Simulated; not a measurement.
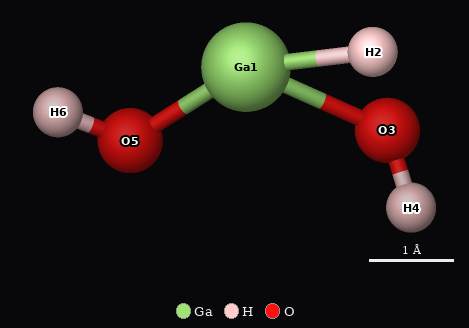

*The starting structure (ball-and-stick view, seen at a tilt; atoms are numbered from 1 in the order of the input). Sticks mark near contacts.*

Bond lengths as drawn: Ga–H 1.63 Å, Ga–O 1.78 to 1.94 Å and H–O 0.96 to 0.97 Å.

# Molecular dynamics, with input and output: GaH3O2 (part 1 of 3)

- system: GaH3O2
- method: RKS PBE0-D4/def2-SVP

It belongs to a series of runs on one base structure; here: dynamics from the highest image of the converged band. Figures and captions count atoms from 1; the log counts them from 0 in places.

### The input
```yaml
crystal:
  periodic: [false, false, false]
  atoms:
    - { symbol: Ga, position_ang: [-0.195971, -0.043407, 0.530932] }
    - { symbol: H, position_ang: [1.071707, -0.081568, 1.560881] }
    - { symbol: O, position_ang: [1.719638, -0.040732, 0.236698] }
    - { symbol: H, position_ang: [2.257754, -0.74844, -0.154917] }
    - { symbol: O, position_ang: [-1.105142, -0.434984, -0.953799] }
    - { symbol: H, position_ang: [-2.063586, -0.449469, -0.857793] }
basis:
  gaussian: { orbitals: def2-SVP }
hamiltonian:
  xc: pbe0
  dispersion: d4
md:
  timestep: 0.5
  n_steps: 200
  ensemble: nve
  temperature: 100.0
  initial_velocities: maxwell_boltzmann
  seed: 5725
```

Launched with:
```bash
dft run input.yaml --threads 1 --pin off --max-ram 2048MiB --backend cpu --events-out ev --progress --plain --runs-dir out
```

### The program's output
```
Engine: dft, aarch64-unknown-linux-gnu
Functional definition: PBE0
  parameter a = 0.25
  parameter kappa = 0.804
  parameter beta = 0.06672455060314922
  exchange = (1 - a)*pbe_x(kappa = kappa, mu = beta*pi^2/3) + a*exact_x
  correlation = pbe_c(beta = beta)
780 factors; integrals over basis functions are off by at most 3.9e-4 eV
mean field evaluation 1: about -56488.9884 eV, gradient 7.3e1 eV
mean field evaluation 2: about -56445.1224 eV, gradient 1.6e2 eV
mean field evaluation 4: about -56498.0236 eV, gradient 1.7e1 eV
mean field evaluation 8: about -56498.6211 eV, gradient 4.0e-1 eV
mean field evaluation 16: about -56498.6215 eV, gradient 6.7e-6 eV
mean field -56498.62153127 eV, -2076.2860451329 hartree, gradient 6.6e-6 eV, S^2 0.000000; 0 other end points of the search recorded, 0 dependent functions left out
the calculation of the forces begins
reference -56498.62155728 eV, -2076.2860460889 hartree; 25, 25 occupied and 50, 50 virtual orbitals, 780 factors
md step     0: t =     0.00 fs  T =   100.0 K  F+E_penalty+E_count = -56498.68572481 eV  E_kin = 0.051704 eV  conserved = -56498.63402081 eV  (28 SCF iters)
these checks for a lower state are left out or cut short: starts, cluster_reference, orbital_swaps, neighbouring_geometries, increment
780 factors; integrals over basis functions are off by at most 3.8e-4 eV
mean field -56498.61807354 eV, -2076.2859180638 hartree, gradient 8.8e-5 eV, S^2 0.000000; 0 other end points of the search recorded, 0 dependent functions left out
the calculation of the forces begins
reference -56498.61809960 eV, -2076.2859190215 hartree; 25, 25 occupied and 50, 50 virtual orbitals, 780 factors
md step     1: t =     0.50 fs  T =    93.6 K  F+E_penalty+E_count = -56498.68226498 eV  E_kin = 0.048391 eV  conserved = -56498.63387406 eV  (28 SCF iters)
[... from here on the SCF iterations and repeated set-up lines of each step are left out, up to the last step ...]
md step     2: t =     1.00 fs  T =    77.7 K  F+E_penalty+E_count = -56498.67377739 eV  E_kin = 0.040176 eV  conserved = -56498.63360156 eV  (29 SCF iters)
md step     3: t =     1.50 fs  T =    60.1 K  F+E_penalty+E_count = -56498.66439841 eV  E_kin = 0.031063 eV  conserved = -56498.63333588 eV  (29 SCF iters)
md step     4: t =     2.00 fs  T =    48.5 K  F+E_penalty+E_count = -56498.65825180 eV  E_kin = 0.025074 eV  conserved = -56498.63317813 eV  (26 SCF iters)
md step     5: t =     2.50 fs  T =    47.6 K  F+E_penalty+E_count = -56498.65781278 eV  E_kin = 0.024633 eV  conserved = -56498.63317942 eV  (25 SCF iters)
md step     6: t =     3.00 fs  T =    57.5 K  F+E_penalty+E_count = -56498.66306190 eV  E_kin = 0.029723 eV  conserved = -56498.63333890 eV  (26 SCF iters)
md step     7: t =     3.50 fs  T =    73.3 K  F+E_penalty+E_count = -56498.67150109 eV  E_kin = 0.037898 eV  conserved = -56498.63360321 eV  (29 SCF iters)
md step     8: t =     4.00 fs  T =    87.4 K  F+E_penalty+E_count = -56498.67904145 eV  E_kin = 0.045174 eV  conserved = -56498.63386745 eV  (29 SCF iters)
md step     9: t =     4.50 fs  T =    92.3 K  F+E_penalty+E_count = -56498.68169843 eV  E_kin = 0.047703 eV  conserved = -56498.63399535 eV  (29 SCF iters)
md step    10: t =     5.00 fs  T =    84.8 K  F+E_penalty+E_count = -56498.67770479 eV  E_kin = 0.043824 eV  conserved = -56498.63388128 eV  (29 SCF iters)
md step    11: t =     5.50 fs  T =    68.7 K  F+E_penalty+E_count = -56498.66904565 eV  E_kin = 0.035503 eV  conserved = -56498.63354231 eV  (29 SCF iters)
md step    12: t =     6.00 fs  T =    53.9 K  F+E_penalty+E_count = -56498.66105660 eV  E_kin = 0.027893 eV  conserved = -56498.63316407 eV  (29 SCF iters)
md step    13: t =     6.50 fs  T =    51.3 K  F+E_penalty+E_count = -56498.65954275 eV  E_kin = 0.026543 eV  conserved = -56498.63299952 eV  (26 SCF iters)
md step    14: t =     7.00 fs  T =    65.5 K  F+E_penalty+E_count = -56498.66701236 eV  E_kin = 0.033853 eV  conserved = -56498.63315978 eV  (29 SCF iters)
md step    15: t =     7.50 fs  T =    91.9 K  F+E_penalty+E_count = -56498.68104852 eV  E_kin = 0.047539 eV  conserved = -56498.63350968 eV  (29 SCF iters)
md step    16: t =     8.00 fs  T =   120.9 K  F+E_penalty+E_count = -56498.69629855 eV  E_kin = 0.062508 eV  conserved = -56498.63379022 eV  (29 SCF iters)
md step    17: t =     8.50 fs  T =   144.1 K  F+E_penalty+E_count = -56498.70833891 eV  E_kin = 0.074513 eV  conserved = -56498.63382620 eV  (29 SCF iters)
md step    18: t =     9.00 fs  T =   160.2 K  F+E_penalty+E_count = -56498.71641661 eV  E_kin = 0.082806 eV  conserved = -56498.63361093 eV  (29 SCF iters)
md step    19: t =     9.50 fs  T =   174.9 K  F+E_penalty+E_count = -56498.72369449 eV  E_kin = 0.090442 eV  conserved = -56498.63325209 eV  (28 SCF iters)
md step    20: t =    10.00 fs  T =   198.8 K  F+E_penalty+E_count = -56498.73568192 eV  E_kin = 0.102802 eV  conserved = -56498.63287963 eV  (28 SCF iters)
md step    21: t =    10.50 fs  T =   243.0 K  F+E_penalty+E_count = -56498.75821116 eV  E_kin = 0.125621 eV  conserved = -56498.63258967 eV  (28 SCF iters)
md step    22: t =    11.00 fs  T =   316.1 K  F+E_penalty+E_count = -56498.79588508 eV  E_kin = 0.163457 eV  conserved = -56498.63242825 eV  (28 SCF iters)
md step    23: t =    11.50 fs  T =   423.4 K  F+E_penalty+E_count = -56498.85132317 eV  E_kin = 0.218928 eV  conserved = -56498.63239504 eV  (28 SCF iters)
md step    24: t =    12.00 fs  T =   566.2 K  F+E_penalty+E_count = -56498.92519582 eV  E_kin = 0.292739 eV  conserved = -56498.63245670 eV  (27 SCF iters, 3 dispersion substeps)
md step    25: t =    12.50 fs  T =   743.2 K  F+E_penalty+E_count = -56499.01686357 eV  E_kin = 0.384289 eV  conserved = -56498.63257413 eV  (27 SCF iters, 3 dispersion substeps)
md step    26: t =    13.00 fs  T =   952.3 K  F+E_penalty+E_count = -56499.12515591 eV  E_kin = 0.492378 eV  conserved = -56498.63277786 eV  (27 SCF iters, 3 dispersion substeps)
md step    27: t =    13.50 fs  T =  1189.2 K  F+E_penalty+E_count = -56499.24814907 eV  E_kin = 0.614851 eV  conserved = -56498.63329822 eV  (27 SCF iters, 3 dispersion substeps)
md step    28: t =    14.00 fs  T =  1441.7 K  F+E_penalty+E_count = -56499.38007392 eV  E_kin = 0.745414 eV  conserved = -56498.63466032 eV  (27 SCF iters, 3 dispersion substeps)
md step    29: t =    14.50 fs  T =  1676.7 K  F+E_penalty+E_count = -56499.50433308 eV  E_kin = 0.866934 eV  conserved = -56498.63739942 eV  (27 SCF iters, 3 dispersion substeps)
md step    30: t =    15.00 fs  T =  1830.7 K  F+E_penalty+E_count = -56499.58746553 eV  E_kin = 0.946558 eV  conserved = -56498.64090768 eV  (27 SCF iters, 3 dispersion substeps)
md step    31: t =    15.50 fs  T =  1834.7 K  F+E_penalty+E_count = -56499.59054399 eV  E_kin = 0.948603 eV  conserved = -56498.64194145 eV  (27 SCF iters, 3 dispersion substeps)
md step    32: t =    16.00 fs  T =  1699.2 K  F+E_penalty+E_count = -56499.51508405 eV  E_kin = 0.878536 eV  conserved = -56498.63654848 eV  (27 SCF iters, 3 dispersion substeps)
md step    33: t =    16.50 fs  T =  1586.1 K  F+E_penalty+E_count = -56499.44855486 eV  E_kin = 0.820060 eV  conserved = -56498.62849482 eV  (27 SCF iters, 3 dispersion substeps)
md step    34: t =    17.00 fs  T =  1689.4 K  F+E_penalty+E_count = -56499.50264596 eV  E_kin = 0.873496 eV  conserved = -56498.62915037 eV  (26 SCF iters, 3 dispersion substeps)
md step    35: t =    17.50 fs  T =  1990.4 K  F+E_penalty+E_count = -56499.66729619 eV  E_kin = 1.029122 eV  conserved = -56498.63817454 eV  (27 SCF iters, 3 dispersion substeps)
md step    36: t =    18.00 fs  T =  2266.3 K  F+E_penalty+E_count = -56499.81586659 eV  E_kin = 1.171770 eV  conserved = -56498.64409616 eV  (26 SCF iters, 3 dispersion substeps)
md step    37: t =    18.50 fs  T =  2342.9 K  F+E_penalty+E_count = -56499.85461182 eV  E_kin = 1.211367 eV  conserved = -56498.64324482 eV  (25 SCF iters, 3 dispersion substeps)
md step    38: t =    19.00 fs  T =  2213.5 K  F+E_penalty+E_count = -56499.78384397 eV  E_kin = 1.144478 eV  conserved = -56498.63936586 eV  (27 SCF iters, 3 dispersion substeps)
md step    39: t =    19.50 fs  T =  1968.9 K  F+E_penalty+E_count = -56499.65374033 eV  E_kin = 1.017994 eV  conserved = -56498.63574613 eV  (27 SCF iters, 3 dispersion substeps)
md step    40: t =    20.00 fs  T =  1707.2 K  F+E_penalty+E_count = -56499.51612150 eV  E_kin = 0.882712 eV  conserved = -56498.63340933 eV  (28 SCF iters, 3 dispersion substeps)
md step    41: t =    20.50 fs  T =  1497.1 K  F+E_penalty+E_count = -56499.40627499 eV  E_kin = 0.774067 eV  conserved = -56498.63220802 eV  (28 SCF iters, 3 dispersion substeps)
md step    42: t =    21.00 fs  T =  1376.0 K  F+E_penalty+E_count = -56499.34317323 eV  E_kin = 0.711469 eV  conserved = -56498.63170447 eV  (27 SCF iters, 3 dispersion substeps)
md step    43: t =    21.50 fs  T =  1361.0 K  F+E_penalty+E_count = -56499.33523498 eV  E_kin = 0.703716 eV  conserved = -56498.63151856 eV  (28 SCF iters, 3 dispersion substeps)
md step    44: t =    22.00 fs  T =  1458.9 K  F+E_penalty+E_count = -56499.38579004 eV  E_kin = 0.754313 eV  conserved = -56498.63147732 eV  (27 SCF iters, 3 dispersion substeps)
md step    45: t =    22.50 fs  T =  1670.7 K  F+E_penalty+E_count = -56499.49554686 eV  E_kin = 0.863824 eV  conserved = -56498.63172328 eV  (27 SCF iters, 3 dispersion substeps)
md step    46: t =    23.00 fs  T =  1987.4 K  F+E_penalty+E_count = -56499.66031254 eV  E_kin = 1.027562 eV  conserved = -56498.63275066 eV  (27 SCF iters, 3 dispersion substeps)
md step    47: t =    23.50 fs  T =  2375.9 K  F+E_penalty+E_count = -56499.86369198 eV  E_kin = 1.228426 eV  conserved = -56498.63526565 eV  (27 SCF iters, 3 dispersion substeps)
md step    48: t =    24.00 fs  T =  2761.2 K  F+E_penalty+E_count = -56500.06741364 eV  E_kin = 1.427663 eV  conserved = -56498.63975105 eV  (27 SCF iters, 3 dispersion substeps)
md step    49: t =    24.50 fs  T =  3019.6 K  F+E_penalty+E_count = -56500.20667586 eV  E_kin = 1.561262 eV  conserved = -56498.64541377 eV  (27 SCF iters, 3 dispersion substeps)
md step    50: t =    25.00 fs  T =  3014.6 K  F+E_penalty+E_count = -56500.20695447 eV  E_kin = 1.558654 eV  conserved = -56498.64830014 eV  (27 SCF iters, 3 dispersion substeps)
md step    51: t =    25.50 fs  T =  2716.5 K  F+E_penalty+E_count = -56500.04624658 eV  E_kin = 1.404543 eV  conserved = -56498.64170402 eV  (27 SCF iters, 3 dispersion substeps)
md step    52: t =    26.00 fs  T =  2347.9 K  F+E_penalty+E_count = -56499.84126632 eV  E_kin = 1.213960 eV  conserved = -56498.62730582 eV  (27 SCF iters, 3 dispersion substeps)
md step    53: t =    26.50 fs  T =  2275.2 K  F+E_penalty+E_count = -56499.80001831 eV  E_kin = 1.176361 eV  conserved = -56498.62365722 eV  (25 SCF iters, 3 dispersion substeps)
md step    54: t =    27.00 fs  T =  2583.7 K  F+E_penalty+E_count = -56499.97222874 eV  E_kin = 1.335879 eV  conserved = -56498.63634954 eV  (25 SCF iters, 3 dispersion substeps)
md step    55: t =    27.50 fs  T =  2965.2 K  F+E_penalty+E_count = -56500.17981481 eV  E_kin = 1.533144 eV  conserved = -56498.64667073 eV  (27 SCF iters, 3 dispersion substeps)
md step    56: t =    28.00 fs  T =  3116.9 K  F+E_penalty+E_count = -56500.25800916 eV  E_kin = 1.611564 eV  conserved = -56498.64644516 eV  (25 SCF iters, 3 dispersion substeps)
md step    57: t =    28.50 fs  T =  2989.8 K  F+E_penalty+E_count = -56500.18720099 eV  E_kin = 1.545839 eV  conserved = -56498.64136153 eV  (27 SCF iters, 3 dispersion substeps)
md step    58: t =    29.00 fs  T =  2694.1 K  F+E_penalty+E_count = -56500.02956075 eV  E_kin = 1.392967 eV  conserved = -56498.63659418 eV  (27 SCF iters, 3 dispersion substeps)
md step    59: t =    29.50 fs  T =  2357.5 K  F+E_penalty+E_count = -56499.85249231 eV  E_kin = 1.218931 eV  conserved = -56498.63356110 eV  (27 SCF iters, 3 dispersion substeps)
md step    60: t =    30.00 fs  T =  2069.6 K  F+E_penalty+E_count = -56499.70198888 eV  E_kin = 1.070069 eV  conserved = -56498.63192025 eV  (27 SCF iters, 3 dispersion substeps)
md step    61: t =    30.50 fs  T =  1882.4 K  F+E_penalty+E_count = -56499.60430631 eV  E_kin = 0.973259 eV  conserved = -56498.63104726 eV  (29 SCF iters, 3 dispersion substeps)
md step    62: t =    31.00 fs  T =  1824.4 K  F+E_penalty+E_count = -56499.57388405 eV  E_kin = 0.943291 eV  conserved = -56498.63059267 eV  (27 SCF iters, 3 dispersion substeps)
md step    63: t =    31.50 fs  T =  1909.8 K  F+E_penalty+E_count = -56499.61805709 eV  E_kin = 0.987425 eV  conserved = -56498.63063185 eV  (27 SCF iters, 3 dispersion substeps)
md step    64: t =    32.00 fs  T =  2135.6 K  F+E_penalty+E_count = -56499.73578336 eV  E_kin = 1.104180 eV  conserved = -56498.63160324 eV  (27 SCF iters, 3 dispersion substeps)
md step    65: t =    32.50 fs  T =  2470.2 K  F+E_penalty+E_count = -56499.91126208 eV  E_kin = 1.277170 eV  conserved = -56498.63409192 eV  (27 SCF iters, 3 dispersion substeps)
md step    66: t =    33.00 fs  T =  2838.2 K  F+E_penalty+E_count = -56500.10595245 eV  E_kin = 1.467471 eV  conserved = -56498.63848109 eV  (27 SCF iters, 3 dispersion substeps)
md step    67: t =    33.50 fs  T =  3115.6 K  F+E_penalty+E_count = -56500.25502931 eV  E_kin = 1.610893 eV  conserved = -56498.64413613 eV  (26 SCF iters, 3 dispersion substeps)
md step    68: t =    34.00 fs  T =  3159.7 K  F+E_penalty+E_count = -56500.28138262 eV  E_kin = 1.633712 eV  conserved = -56498.64767061 eV  (27 SCF iters, 3 dispersion substeps)
md step    69: t =    34.50 fs  T =  2915.0 K  F+E_penalty+E_count = -56500.14990129 eV  E_kin = 1.507180 eV  conserved = -56498.64272115 eV  (27 SCF iters, 3 dispersion substeps)
md step    70: t =    35.00 fs  T =  2557.4 K  F+E_penalty+E_count = -56499.95157977 eV  E_kin = 1.322275 eV  conserved = -56498.62930516 eV  (27 SCF iters, 3 dispersion substeps)
md step    71: t =    35.50 fs  T =  2432.1 K  F+E_penalty+E_count = -56499.88137817 eV  E_kin = 1.257478 eV  conserved = -56498.62389975 eV  (26 SCF iters, 3 dispersion substeps)
md step    72: t =    36.00 fs  T =  2667.6 K  F+E_penalty+E_count = -56500.01392284 eV  E_kin = 1.379235 eV  conserved = -56498.63468829 eV  (25 SCF iters, 3 dispersion substeps)
md step    73: t =    36.50 fs  T =  3008.9 K  F+E_penalty+E_count = -56500.20094582 eV  E_kin = 1.555703 eV  conserved = -56498.64524241 eV  (27 SCF iters, 3 dispersion substeps)
md step    74: t =    37.00 fs  T =  3158.9 K  F+E_penalty+E_count = -56500.27925747 eV  E_kin = 1.633266 eV  conserved = -56498.64599189 eV  (27 SCF iters, 3 dispersion substeps)
md step    75: t =    37.50 fs  T =  3046.0 K  F+E_penalty+E_count = -56500.21650917 eV  E_kin = 1.574904 eV  conserved = -56498.64160520 eV  (30 SCF iters, 3 dispersion substeps)
md step    76: t =    38.00 fs  T =  2759.1 K  F+E_penalty+E_count = -56500.06377756 eV  E_kin = 1.426552 eV  conserved = -56498.63722518 eV  (30 SCF iters, 3 dispersion substeps)
md step    77: t =    38.50 fs  T =  2412.6 K  F+E_penalty+E_count = -56499.88174485 eV  E_kin = 1.247410 eV  conserved = -56498.63433442 eV  (29 SCF iters, 3 dispersion substeps)
md step    78: t =    39.00 fs  T =  2090.9 K  F+E_penalty+E_count = -56499.71369202 eV  E_kin = 1.081088 eV  conserved = -56498.63260411 eV  (30 SCF iters, 3 dispersion substeps)
md step    79: t =    39.50 fs  T =  1847.9 K  F+E_penalty+E_count = -56499.58692066 eV  E_kin = 0.955440 eV  conserved = -56498.63148019 eV  (30 SCF iters, 3 dispersion substeps)
md step    80: t =    40.00 fs  T =  1719.0 K  F+E_penalty+E_count = -56499.51953575 eV  E_kin = 0.888800 eV  conserved = -56498.63073541 eV  (30 SCF iters, 3 dispersion substeps)
md step    81: t =    40.50 fs  T =  1726.8 K  F+E_penalty+E_count = -56499.52333747 eV  E_kin = 0.892837 eV  conserved = -56498.63050031 eV  (30 SCF iters, 3 dispersion substeps)
md step    82: t =    41.00 fs  T =  1877.4 K  F+E_penalty+E_count = -56499.60178260 eV  E_kin = 0.970695 eV  conserved = -56498.63108729 eV  (26 SCF iters, 3 dispersion substeps)
md step    83: t =    41.50 fs  T =  2151.7 K  F+E_penalty+E_count = -56499.74534582 eV  E_kin = 1.112517 eV  conserved = -56498.63282914 eV  (30 SCF iters, 3 dispersion substeps)
md step    84: t =    42.00 fs  T =  2496.5 K  F+E_penalty+E_count = -56499.92682555 eV  E_kin = 1.290790 eV  conserved = -56498.63603529 eV  (29 SCF iters, 3 dispersion substeps)
md step    85: t =    42.50 fs  T =  2818.1 K  F+E_penalty+E_count = -56500.09787752 eV  E_kin = 1.457057 eV  conserved = -56498.64082029 eV  (30 SCF iters, 3 dispersion substeps)
md step    86: t =    43.00 fs  T =  2987.2 K  F+E_penalty+E_count = -56500.19057317 eV  E_kin = 1.544501 eV  conserved = -56498.64607199 eV  (30 SCF iters, 3 dispersion substeps)
md step    87: t =    43.50 fs  T =  2886.6 K  F+E_penalty+E_count = -56500.13988510 eV  E_kin = 1.492476 eV  conserved = -56498.64740956 eV  (30 SCF iters, 3 dispersion substeps)
md step    88: t =    44.00 fs  T =  2539.0 K  F+E_penalty+E_count = -56499.95133704 eV  E_kin = 1.312775 eV  conserved = -56498.63856200 eV  (30 SCF iters, 3 dispersion substeps)
md step    89: t =    44.50 fs  T =  2227.5 K  F+E_penalty+E_count = -56499.77615493 eV  E_kin = 1.151720 eV  conserved = -56498.62443473 eV  (27 SCF iters, 3 dispersion substeps)
md step    90: t =    45.00 fs  T =  2307.3 K  F+E_penalty+E_count = -56499.81776951 eV  E_kin = 1.192972 eV  conserved = -56498.62479801 eV  (26 SCF iters, 3 dispersion substeps)
md step    91: t =    45.50 fs  T =  2766.2 K  F+E_penalty+E_count = -56500.06987143 eV  E_kin = 1.430255 eV  conserved = -56498.63961606 eV  (29 SCF iters, 3 dispersion substeps)
md step    92: t =    46.00 fs  T =  3228.8 K  F+E_penalty+E_count = -56500.31817999 eV  E_kin = 1.669405 eV  conserved = -56498.64877480 eV  (29 SCF iters, 3 dispersion substeps)
md step    93: t =    46.50 fs  T =  3403.8 K  F+E_penalty+E_count = -56500.40716971 eV  E_kin = 1.759890 eV  conserved = -56498.64728018 eV  (29 SCF iters, 3 dispersion substeps)
md step    94: t =    47.00 fs  T =  3272.7 K  F+E_penalty+E_count = -56500.33391170 eV  E_kin = 1.692135 eV  conserved = -56498.64177714 eV  (29 SCF iters, 3 dispersion substeps)
md step    95: t =    47.50 fs  T =  2960.5 K  F+E_penalty+E_count = -56500.16758399 eV  E_kin = 1.530718 eV  conserved = -56498.63686610 eV  (29 SCF iters, 3 dispersion substeps)
md step    96: t =    48.00 fs  T =  2601.6 K  F+E_penalty+E_count = -56499.97867560 eV  E_kin = 1.345139 eV  conserved = -56498.63353660 eV  (29 SCF iters, 3 dispersion substeps)
md step    97: t =    48.50 fs  T =  2295.2 K  F+E_penalty+E_count = -56499.81817127 eV  E_kin = 1.186713 eV  conserved = -56498.63145812 eV  (29 SCF iters, 3 dispersion substeps)
md step    98: t =    49.00 fs  T =  2105.6 K  F+E_penalty+E_count = -56499.71899715 eV  E_kin = 1.088693 eV  conserved = -56498.63030419 eV  (30 SCF iters, 3 dispersion substeps)
md step    99: t =    49.50 fs  T =  2068.6 K  F+E_penalty+E_count = -56499.69959223 eV  E_kin = 1.069572 eV  conserved = -56498.63002054 eV  (29 SCF iters, 3 dispersion substeps)
md step   100: t =    50.00 fs  T =  2192.7 K  F+E_penalty+E_count = -56499.76440862 eV  E_kin = 1.133701 eV  conserved = -56498.63070773 eV  (27 SCF iters, 3 dispersion substeps)
md step   101: t =    50.50 fs  T =  2456.0 K  F+E_penalty+E_count = -56499.90238361 eV  E_kin = 1.269826 eV  conserved = -56498.63255800 eV  (29 SCF iters, 3 dispersion substeps)
md step   102: t =    51.00 fs  T =  2801.3 K  F+E_penalty+E_count = -56500.08429198 eV  E_kin = 1.448377 eV  conserved = -56498.63591452 eV  (29 SCF iters, 3 dispersion substeps)
md step   103: t =    51.50 fs  T =  3129.0 K  F+E_penalty+E_count = -56500.25884465 eV  E_kin = 1.617809 eV  conserved = -56498.64103524 eV  (29 SCF iters, 3 dispersion substeps)
md step   104: t =    52.00 fs  T =  3298.9 K  F+E_penalty+E_count = -56500.35241865 eV  E_kin = 1.705661 eV  conserved = -56498.64675731 eV  (29 SCF iters, 3 dispersion substeps)
```

Run time: the PBE0-D4/def2-SVP dynamics run behind this (6 atoms in its input) took 6.9 min of wall time on one thread of Arm Neoverse V2, with a peak memory of 0.16 GiB. The host was shared, so the time is rough. The program was a development build.
